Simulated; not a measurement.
# Simulated STM of CN on honeycomb SiC, top site

What would an STM show on CN on honeycomb SiC, top site at several biases?

Method: plane-wave DFT, PBE-D4, built-in PAW, in the first sound run; inputs show where later runs differ.

## (1) Starting point

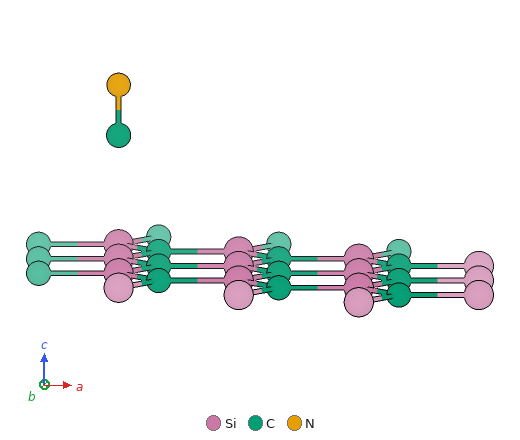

The starting structure, seen nearly edge on (silicon pink, carbon teal, nitrogen orange). Some periodic images of atoms are drawn too.

The cell holds 20 atoms: 9 Si, 10 C and 1 N. Cell: a = 9.300 Å, b = 9.300 Å, c = 21.235 Å, α = 90.0°, β = 90.0°, γ = 120.0°. Vacuum lies along c.

## (2) Relaxing the slab

The structure is relaxed first, because levels and dipoles at a surface follow the positions of the outer atoms.

input.yaml

```yaml
crystal:
  lattice:
    - [9.3, 0.0, 0.0]
    - [-4.65, 8.0540362552, 0.0]
    - [0.0, 0.0, 21.234799]
  atoms:
    - { symbol: Si, position: [0.11111111, 0.22222222, 0.4002863413] }
    - { symbol: Si, position: [0.11111111, 0.55555556, 0.4002863413] }
    - { symbol: Si, position: [0.11111111, 0.88888889, 0.4002863413] }
    - { symbol: C, position: [0.22222222, 0.11111111, 0.4002863413] }
    - { symbol: C, position: [0.22222222, 0.44444444, 0.4002863413] }
    - { symbol: C, position: [0.22222222, 0.77777778, 0.4002863413] }
    - { symbol: Si, position: [0.44444444, 0.22222222, 0.4002863413] }
    - { symbol: Si, position: [0.44444444, 0.55555556, 0.4002863413] }
    - { symbol: Si, position: [0.44444444, 0.88888889, 0.4002863413] }
    - { symbol: C, position: [0.55555556, 0.11111111, 0.4002863413] }
    - { symbol: C, position: [0.55555556, 0.44444444, 0.4002863413] }
    - { symbol: C, position: [0.55555556, 0.77777778, 0.4002863413] }
    - { symbol: Si, position: [0.77777778, 0.22222222, 0.4002863413] }
    - { symbol: Si, position: [0.77777778, 0.55555556, 0.4002863413] }
    - { symbol: Si, position: [0.77777778, 0.88888889, 0.4002863413] }
    - { symbol: C, position: [0.88888889, 0.11111111, 0.4002863413] }
    - { symbol: C, position: [0.88888889, 0.44444444, 0.4002863413] }
    - { symbol: C, position: [0.88888889, 0.77777778, 0.4002863413] }
    - { symbol: C, position: [0.1111111111, 0.2222222222, 0.5462731246], spin: 1.0 }
    - { symbol: "N", position: [0.1111111111, 0.2222222222, 0.5997136587] }
magnetization:
  spin_polarized: true
kpoints:
  mp_grid: { grid: [4, 4, 1] }
hamiltonian:
  xc: pbe
  dispersion: d4
scf:
  occupations: { method: fermi_dirac, width: 0.05 }
  convergence: { dr2_threshold: 1.0e-08 }
efield:
  axis: 3
  dipole_correction: true
  ramp_position: 0.97
  ramp_width: 0.06
relax:
  f_tol: 0.015
  max_steps: 90
  constraints: [{ sites: [0] }]
output:
  write_potential: true
  write_density: true
  volumetric_format: npy
```

Run with:

```console
dft run input.yaml --threads 4 --pin off --max-ram 6144MiB --backend cpu --events-out ev --progress --plain --runs-dir out
```

Numbers of over 12 decimals in the logs are rounded to 6 here.

The log of the run:

```text
Engine: dft, aarch64-unknown-linux-gnu
Pseudopotentials: kind: paw
Pseudopotential: Si, paw, valence charge 4, recommended cutoff 420 eV (normal), Si.paw
Pseudopotential: C, paw, valence charge 4, recommended cutoff 420 eV (normal), C.paw
Pseudopotential: N, paw, valence charge 5, recommended cutoff 420 eV (normal), N.paw
Functional definition: PBE
  parameter kappa = 0.804
  parameter beta = 0.066725
  exchange = pbe_x(kappa = kappa, mu = beta*pi^2/3)
  correlation = pbe_c(beta = beta)
Crystal: 20 atoms, lattice volume = 1590.540 Å³
Basis set: ecut = 420 eV, 31151 PW (Γ), exchange–correlation on 128×128×288 points (8 copies of the dense FFT grid, shifted against one another)
Bands: 61, of which v1, the nominal top of the filled ones, is band 41 counted from 1 (40 counted from 0)
Symmetry: 6 space group operations
k-points: 4 of 16 (time reversal used)
Non-local potential: Si, projectors of the file, l = 0: 2, l = 1: 2, l = 2: 2
Non-local potential: C, projectors of the file, l = 0: 2, l = 1: 2, l = 2: 1
Non-local potential: N, projectors of the file, l = 0: 2, l = 1: 2, l = 2: 1
PAW form: soft (Blöchl's): semilocal exchange-correlation on the pseudo side does not see the compensation charge
PAW one-centre angular grid: Si, 110 points (default); XC on 64 Gauss nodes
PAW one-centre angular grid: C, 110 points (default); XC on 64 Gauss nodes
PAW one-centre angular grid: N, 110 points (default); XC on 64 Gauss nodes
Starting moments: Σ|m| = 1 μB on 1 of 20 sites
Initial wavefunctions: pseudopotential atomic-orbital guess
Functional: x = pbe(κ = 0.804, μ = 0.219515), c = pbe(β = 0.066725)
SCF iter   1: F=—  HF=-8635.044861 eV  |F-HF|=—  |Δ(HF+E_count)|=         —  Δρ=3.19e-2 (↑3.07e-2 ↓3.19e-2)  dr2=8.53e1  dr2_m=2.00e-1  M=0.216 μB ∫|m|=0.427 μB  β_m=0.30  ethr=3.10e-3  p=-0.000 e·Å  D=-5.80e-9 V/Å  ΔV_dip=0.00 eV  dr2_dipole=6.25e-1  V_vac-E_F(+/−)=9.71/9.71 eV  ⟨swp⟩=9.2  Hψ=2783  notcnv=0  defer=4
efield: sawtooth ramp at fractional position 0.9700 (set: `efield.ramp_position`, or a place that a band, a saddle search or an elastic batch's reference lends), width 0.0600; the density the first Hamiltonian is built on has a dipole p = -0.000 e·Å; the dipole correction subtracts the counter field D = -5.80e-9 V/Å, which shifts the + side's vacuum level by +0.00 eV against the − side's; the planar-averaged density in the ramp window peaks in size at 2.1e-8 e/Å³
preconditioner: auto → LDOS  [metal: Δε(μ)=0.034 eV  Ē_g=11.457 eV  σ=0.050 eV  W_gap=0.17  n_scr=124 (ndim 8)  ℏωp=8.3 eV  f_vac=0.713  D(μ)=11.03/eV (n_scr^D=36)]
spin=Collinear: LDOS preconditioning applied to the charge; magnetization (m = ρ↑ − ρ↓) channel mixes plain (no charge-response kernel on spin).
SCF iter   2: F=—  HF=-8618.905377 eV  |F-HF|=—  |Δ(HF+E_count)|=    1.61e1  Δρ=2.01e-2 (↑1.89e-2 ↓2.01e-2)  dr2=3.41e1  dr2_m=1.20e-1  M=0.155 μB ∫|m|=0.350 μB  β_m=0.30  ethr=3.10e-3  p=-0.260 e·Å  D=-2.96e-2 V/Å  ΔV_dip=0.63 eV  dr2_dipole=4.99e-1  V_vac-E_F(+/−)=8.86/8.23 eV  ⟨swp⟩=3.0  Hψ=986  notcnv=0  defer=104  κ⁻¹=1.0e0(r=1)
SCF iter   3: F=—  HF=-8608.299502 eV  |F-HF|=—  |Δ(HF+E_count)|=    1.06e1  Δρ=8.01e-3 (↑8.01e-3 ↓7.12e-3)  dr2=1.58e0  dr2_m=5.28e-2  M=0.670 μB ∫|m|=0.749 μB  β_m=0.30  ethr=3.10e-3  p=-0.785 e·Å  D=-8.93e-2 V/Å  ΔV_dip=1.90 eV  dr2_dipole=9.26e-3  V_vac-E_F(+/−)=7.68/5.78 eV  ⟨swp⟩=5.1  Hψ=1170  notcnv=0  defer=104  κ⁻¹=2.2e-2(r=2)
SCF iter   4: F=—  HF=-8608.633695 eV  |F-HF|=—  |Δ(HF+E_count)|=   3.34e-1  Δρ=5.90e-3 (↑5.90e-3 ↓5.46e-3)  dr2=8.73e-1  dr2_m=6.29e-2  M=0.824 μB ∫|m|=0.887 μB  β_m=1.00  ethr=1.95e-3  p=-0.869 e·Å  D=-9.89e-2 V/Å  ΔV_dip=2.10 eV  dr2_dipole=1.82e-3  V_vac-E_F(+/−)=7.56/5.46 eV  ⟨swp⟩=1.8  Hψ=582  notcnv=0  defer=104  κ⁻¹=1.6e-3(r=3)
SCF iter   5: F=—  HF=-8609.312379 eV  |F-HF|=—  |Δ(HF+E_count)|=   6.79e-1  Δρ=2.75e-3 (↑1.72e-3 ↓2.75e-3)  dr2=5.55e-1  dr2_m=1.42e-2  M=0.951 μB ∫|m|=1.031 μB  β_m=1.00  ethr=1.08e-3  p=-0.964 e·Å  D=-1.10e-1 V/Å  ΔV_dip=2.33 eV  dr2_dipole=2.41e-2  V_vac-E_F(+/−)=7.29/4.96 eV  ⟨swp⟩=2.5  Hψ=699  notcnv=0  defer=104  κ⁻¹=2.0e-4(r=4)
SCF iter   6: F=—  HF=-8609.332207 eV  |F-HF|=—  |Δ(HF+E_count)|=   1.98e-2  Δρ=2.37e-3 (↑1.83e-3 ↓2.37e-3)  dr2=6.36e-1  dr2_m=1.96e-3  M=0.975 μB ∫|m|=1.067 μB  β_m=1.00  ethr=6.85e-4  p=-0.949 e·Å  D=-1.08e-1 V/Å  ΔV_dip=2.29 eV  dr2_dipole=3.04e-2  V_vac-E_F(+/−)=7.20/4.91 eV  ⟨swp⟩=1.0  Hψ=568  notcnv=0  defer=104  κ⁻¹=3.9e-5(r=5)
SCF iter   7: F=—  HF=-8609.346323 eV  |F-HF|=—  |Δ(HF+E_count)|=   1.41e-2  Δρ=2.41e-3 (↑2.07e-3 ↓2.41e-3)  dr2=7.60e-1  dr2_m=6.18e-4  M=0.988 μB ∫|m|=1.084 μB  β_m=1.20  ethr=6.85e-4  p=-0.956 e·Å  D=-1.09e-1 V/Å  ΔV_dip=2.31 eV  dr2_dipole=4.02e-2  V_vac-E_F(+/−)=7.18/4.87 eV  ⟨swp⟩=1.0  Hψ=384  notcnv=0  defer=104
Mixer restart at iter 7: flushing history
spin-set hold released at iteration 7 (site moments contracting): the magnetisation degrees of freedom join the quasi-Newton model from the next iteration; the mixer history was flushed
SCF iter   8: F=—  HF=-8609.301447 eV  |F-HF|=—  |Δ(HF+E_count)|=   4.49e-2  Δρ=1.92e-3 (↑1.92e-3 ↓1.49e-3)  dr2=4.23e-1  dr2_m=8.51e-4  M=0.965 μB ∫|m|=1.064 μB  β_m=0.64  ethr=6.85e-4  p=-0.916 e·Å  D=-1.04e-1 V/Å  ΔV_dip=2.21 eV  dr2_dipole=2.35e-2  V_vac-E_F(+/−)=7.15/4.94 eV  ⟨swp⟩=1.0  Hψ=384  notcnv=0  defer=104
density mixer auto → msr1: a metal under ldos (density of states about μ 0.33 of a free-electron gas's, 124 screened modes)
SCF iter   9: F=—  HF=-8609.311295 eV  |F-HF|=—  |Δ(HF+E_count)|=   9.85e-3  Δρ=3.66e-3 (↑1.06e-3 ↓3.66e-3)  dr2=3.51e-1  dr2_m=7.57e-2  M=0.633 μB ∫|m|=0.755 μB  β_m=0.82  ethr=5.23e-4  p=-0.830 e·Å  D=-9.45e-2 V/Å  ΔV_dip=2.01 eV  dr2_dipole=3.16e-2  V_vac-E_F(+/−)=7.16/5.16 eV  ⟨swp⟩=3.0  Hψ=626  notcnv=0  defer=102
SCF iter  10: F=—  HF=-8609.333992 eV  |F-HF|=—  |Δ(HF+E_count)|=   2.27e-2  Δρ=3.27e-3 (↑5.61e-4 ↓3.27e-3)  dr2=4.65e-1  dr2_m=4.19e-2  M=0.589 μB ∫|m|=0.694 μB  β_m=0.91  ethr=4.33e-4  p=-0.854 e·Å  D=-9.72e-2 V/Å  ΔV_dip=2.06 eV  dr2_dipole=4.45e-2  V_vac-E_F(+/−)=7.25/5.19 eV  ⟨swp⟩=2.0  Hψ=536  notcnv=0  defer=102
SCF iter  11: F=—  HF=-8609.315794 eV  |F-HF|=—  |Δ(HF+E_count)|=   1.82e-2  Δρ=5.89e-4 (↑5.89e-4 ↓4.24e-4)  dr2=1.55e-2  dr2_m=4.95e-4  M=0.779 μB ∫|m|=0.863 μB  β_m=0.79  ethr=4.33e-4  p=-0.927 e·Å  D=-1.06e-1 V/Å  ΔV_dip=2.24 eV  dr2_dipole=4.16e-5  V_vac-E_F(+/−)=7.33/5.09 eV  ⟨swp⟩=1.9  Hψ=497  notcnv=0  defer=102
[...]
iter 12 did not close the SCF: its close was put off for a magnetic moment that had not settled (scf_convergence_deferred on its scf_iter line)
SCF iter  12: F=-8611.308252 eV  HF=-8611.308252 eV  |F-HF|=2.09e-8  |Δ(HF+E_count)|=   3.77e-8  Δρ=2.40e-7 (↑2.40e-7 ↓2.34e-7)  dr2=1.31e-9  dr2_m=6.64e-10  M=0.453 μB ∫|m|=0.521 μB  β_m=1.00  ethr=1.99e-12  p=-0.614 e·Å  D=-6.98e-2 V/Å  ΔV_dip=1.48 eV  dr2_dipole=1.36e-11  V_vac-E_F(+/−)=6.71/5.23 eV  ⟨swp⟩=5.9  Hψ=3036  notcnv=0
SCF iter  13: F=-8611.308252 eV  HF=-8611.308252 eV  |F-HF|=3.05e-9  |Δ(HF+E_count)|=   2.53e-8  Δρ=5.96e-8 (↑5.96e-8 ↓5.89e-8)  dr2=2.67e-10  dr2_m=8.54e-12  M=0.452 μB ∫|m|=0.520 μB  ethr=1.62e-12  p=-0.614 e·Å  D=-6.98e-2 V/Å  ΔV_dip=1.48 eV  dr2_dipole=8.06e-14  V_vac-E_F(+/−)=6.71/5.23 eV  ⟨swp⟩=6.0  Hψ=2914  notcnv=0
WARN: dispersion: an atom stands within reach of a switch of its C6 between two reference coordination numbers of its element: through that C6 alone, e_disp changes by 0.025 eV or more while the distances to its neighbours run over a stretch of 0.05 Å that contains this geometry (sites counted from 0 in the run's list of atoms or, in a supercell that it derives, in that cell's: here a list of 20) — site 1 (Si): coordination number 3.249 (about 3.04 to 3.45 with every neighbour 0.05 Å farther or nearer), switch near 3.234 between the references 3.667 (weight 0.54) and 2.800 (weight 0.46), e_disp changing by some 0.04 eV; [rest of the remark cut]
SCF 12 converged in 13 iterations: F = -8611.308252 eV  dr2 = 2.67e-10
relax step  12: F+E_penalty+E_count = -8611.30825186 eV  Δ(F+E_penalty+E_count) = -2.872e-4 eV  max|allowed force component| = 4.815e-3 eV/Å  Δτ_max = 0.0136 Å  (13 SCF iters, accepted)
NSCF: frozen V_eff on 4 k-points
the band table was solved once a step of the walk had ended and its energy, with any forces and stress, was formed, with the checks that follow a solve (4007 applications of the Hamiltonian). They found nothing against the state; the energy, forces and stress were not computed again (output.eigenvalues in the input reference)
WARN: The output density's exchange-correlation potential varies sharply where the density is thin. Do not read a vacuum level from v_tot or v_xc, or from such a field of the output density. On a cell that repeats whose density bears no net charge and no dipole along the vacuum's axis use v_es (v_loc + v_h of the components); under efield.dipole_correction with no amplitude use v_es + v_field, which holds any externa [...]
SCF converged after 13 iterations
Magnetization: 0.4520 μB (40.7260 up, 40.2740 down)
Absolute magnetization: 0.5206 μB (∫|ρ↑−ρ↓|, with the PAW one-centre terms)
Spin contamination: 0.0011 ħ² per cell (⟨S²⟩ above its minimum at these occupations)
Per-site moments (μB) at R_I (Å): [(0.000137224, 0.761337), (-0.000945262, 0.732649), (-0.000945262, 0.732649), (0.030576, 0.732649), (0.030576, 0.732649), (0.016380, 0.739723), (-0.000945262, 0.732649), (-0.000945262, 0.732649), (-0.00101418, 0.739723), (0.016380, 0.739723), (0.029177, 0.739035), (0.016380, 0.739723), (-0.000945262, 0.732649), (-0.0013063, 0.739035), (-0.000945262, 0.732649), (0.030576, 0.732649), (0.029177, 0.739035), (0.029177, 0.739035), (0.00336241, 0.481035), (0.00183597, 0.481035)]
Free energy (F): -8611.308252 eV
Harris-Foulkes:  -8611.308252 eV  (|F-HF|=3.05e-9)
Internal energy: -8611.245277 eV  (E = F + TS)
E sigma→0 (E₀):  -8611.276765 eV
Entropy (-TS):   -0.062974 eV (-3.149 meV/atom)
Fermi energy:    -4.111790 eV
Dipole field:    D = -0.069807 V/Å  (p = -0.613591 e·Å, saw-weighted, corrected)
Work function:   Φ+ = 6.7134 eV   Φ− = 5.2311 eV
Levels:          The Fermi level and band energies are counted from a zero that moves with the ramp; work functions are not
--- Per-component energies (eV) ---
  E_band       = -783.505023
  E_kinetic    = 1393.596994
  E_local      = -22322.913697  (includes V_loc(G=0)·N_el)
  E_nonlocal   = 549.480399
  E_hartree    = 10401.847084
  E_xc         = -1034.303813
  E_vxc        = -1087.187475  (∫ρ·V_xc dr)
  E_paw        = -5734.290897  (= ΣΔE_a)
  E_vpaw       = -107.301151  (= ΣTr[D̂ρ^β])
  E_aug_tail   = 0.000225  (compensation charges beyond the density's cutoff)
  E_efield     = 0.021416  (sawtooth field / dipole correction)
  E_vefield    = -12.874628  (∫n·V_field dr)
  E_ewald      = 8138.341054
  E_disp       = -3.024044  (pairwise vdW)
  E_smearing   = -0.062974  (= −TS)
  E_closure    = -0.000000  (closes the sum)
  Σ components = -8611.308252   (vs F -8611.308252, Δ=0.00e0)
--- Forces (eV/Å), atoms counted from 1 ---
  atom   1  Si     0.00000000    -0.00000000     0.01365396
  atom   2  Si    -0.00228791    -0.00015174    -0.00114681
  atom   3  Si    -0.00127537    -0.00190552    -0.00114681
  atom   4  C      0.00007654    -0.00004419     0.00002059
  atom   5  C      0.00000000     0.00008838     0.00002059
  atom   6  C      0.00124874     0.00072096    -0.00075726
  atom   7  Si     0.00101254     0.00205726    -0.00114681
  atom   8  Si     0.00228791    -0.00015174    -0.00114681
  atom   9  Si     0.00000000    -0.00000000    -0.00290468
  atom  10  C      0.00000000    -0.00144192    -0.00075726
  atom  11  C     -0.00031240    -0.00018036    -0.00013547
  atom  12  C     -0.00124874     0.00072096    -0.00075726
  atom  13  Si    -0.00101254     0.00205726    -0.00114681
  atom  14  Si     0.00000000    -0.00000000    -0.00151572
  atom  15  Si     0.00127537    -0.00190552    -0.00114681
  atom  16  C     -0.00007654    -0.00004419     0.00002059
  atom  17  C      0.00031240    -0.00018036    -0.00013547
  atom  18  C     -0.00000000     0.00036072    -0.00013547
  atom  19  C      0.00000000    -0.00000000    -0.00455756
  atom  20  N      0.00000000    -0.00000000     0.00481512
  max |Σ_I F_I| component: 6.13e-6 eV/Å
--- Band table (eV; the first three rows and the last of 8) ---
  k-point 0 ↑: bands = [... 37 lower, -5.2849, -4.8274, -4.0099, -4.0099, -1.3894, -0.9321, -0.6749, -0.1146, ... 16 higher]
  k-point 1 ↑: bands = [... 37 lower, -5.2704, -4.6724, -4.2579, -4.1515, -1.2349, -1.0411, -0.6948, -0.5039, ... 16 higher]
  k-point 2 ↑: bands = [... 37 lower, -4.8593, -4.7148, -4.6464, -4.2682, -1.3847, -0.8848, -0.8628, -0.8236, ... 16 higher]
  k-point 3 ↓: bands = [... 37 lower, -4.7995, -4.5933, -4.3628, -4.1423, -1.3394, -1.2727, -0.8515, -0.2934, ... 16 higher]
--- Relaxed structure (12 steps of the walk, 12 accepted, 0 SCFs on fresh bases) ---
  F+E_penalty+E_count = -8611.30825186 eV   max|allowed force component| = 4.815e-3 eV/Å
  atoms:
    - { symbol: Si, position: [0.111111, 0.222222, 0.4002863413] }
    - { symbol: Si, position: [0.112264, 0.554636, 0.375281] }
    - { symbol: Si, position: [0.112264, 0.890961, 0.375281] }
    - { symbol: C, position: [0.222001, 0.111332, 0.378406] }
    - { symbol: C, position: [0.222001, 0.444003, 0.378406] }
    - { symbol: C, position: [0.221791, 0.777562, 0.371335] }
    - { symbol: Si, position: [0.442372, 0.221070, 0.375281] }
    - { symbol: Si, position: [0.442372, 0.554636, 0.375281] }
    - { symbol: Si, position: [0.444444, 0.888889, 0.371646] }
    - { symbol: C, position: [0.555771, 0.111542, 0.371335] }
    - { symbol: C, position: [0.555332, 0.444332, 0.376253] }
    - { symbol: C, position: [0.555771, 0.777562, 0.371335] }
    - { symbol: Si, position: [0.778698, 0.221070, 0.375281] }
    - { symbol: Si, position: [0.777778, 0.555556, 0.376531] }
    - { symbol: Si, position: [0.778698, 0.890961, 0.375281] }
    - { symbol: C, position: [0.889331, 0.111332, 0.378406] }
    - { symbol: C, position: [0.889001, 0.444332, 0.376253] }
    - { symbol: C, position: [0.889001, 0.778002, 0.376253] }
    - { symbol: C, position: [0.111111, 0.222222, 0.488731] }
    - { symbol: N, position: [0.111111, 0.222222, 0.543648] }
```

It took 5.8 min on 4 threads of Arm Neoverse V1, shared host; peak memory 2.5 GiB.

Step by step:

| step | energy less that of the first step (eV) | largest force component (eV/Å) |
| --- | --- | --- |
| 1 | 0.0000 | 5.2353 |
| 2 | -0.2633 | 0.6877 |
| 3 | -0.4657 | 1.4247 |
| 4 | -0.7369 | 1.8401 |
| 5 | -1.0796 | 1.3424 |
| 6 | -1.4456 | 0.8182 |
| 7 | -1.6953 | 0.5671 |
| 8 | -1.8579 | 0.1666 |
| 9 | -1.9500 | 0.0986 |
| 10 | -1.9765 | 0.2075 |
| 11 | -1.9877 | 0.0266 |
| 12 | -1.9880 | 0.0048 |

Forces are held to the 6 operations that the run works with; a distortion that breaks them can't arise in this run.

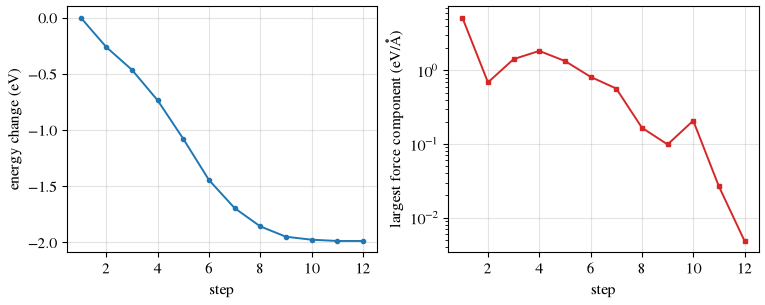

Energy and largest force along the relaxation.

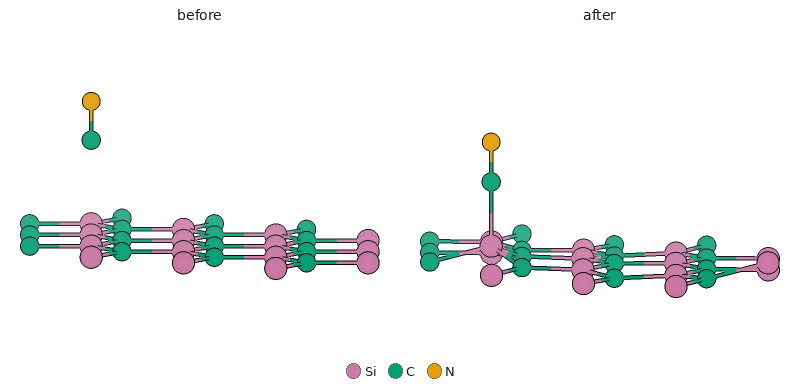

Before and after, at one scale.

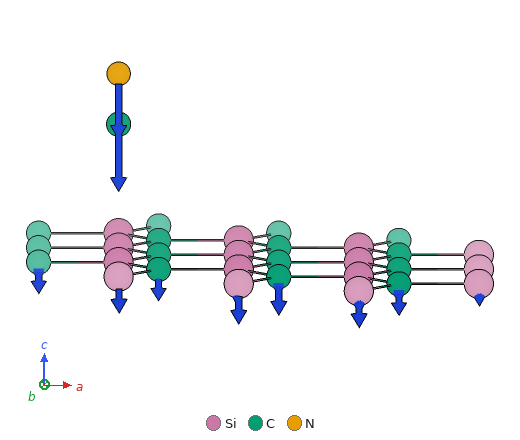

Displacements in the relaxation, scaled; the longest in the cell stands for 1.22 Å. Some periodic images of atoms are drawn too.

The atoms that moved most (Å):

| atom | dx | dy | dz | length |
| --- | --- | --- | --- | --- |
| C19 | 0.000 | 0.000 | -1.222 | 1.222 |
| N20 | 0.000 | 0.000 | -1.191 | 1.191 |
| C10 | 0.000 | 0.003 | -0.615 | 0.615 |
| C6 | -0.003 | -0.002 | -0.615 | 0.615 |
| C12 | 0.003 | -0.002 | -0.615 | 0.615 |
| Si9 | 0.000 | 0.000 | -0.608 | 0.608 |
| Si2 | 0.015 | -0.007 | -0.531 | 0.531 |
| Si15 | -0.001 | 0.017 | -0.531 | 0.531 |

This step gave:

- energy at zero smearing: -8611.2768 eV
- total moment: 0.4520 μB
- work function, upper face: 6.713 eV
- work function, lower face: 5.231 eV
- dipole along the normal: -0.6136 e·Å
- step between the vacuum levels: 1.482 eV

The relaxation took 12 steps and lowered the energy by 2.0 eV; the largest force on the free atoms ends at 0.0048 eV/Å.

The work function of the upper face is 6.71 eV.

(Part 1 of 3 ends here.)

[Logs are printed without paths, hosts, clocks, repeated set-up lines and the standing remarks that a program may print on its own settings, such as how far it seeks lower states.]

[Hosts, paths, dates, database ids (printed as entryN), source tags and the programs' standing remarks are cut or masked in the printed files.]
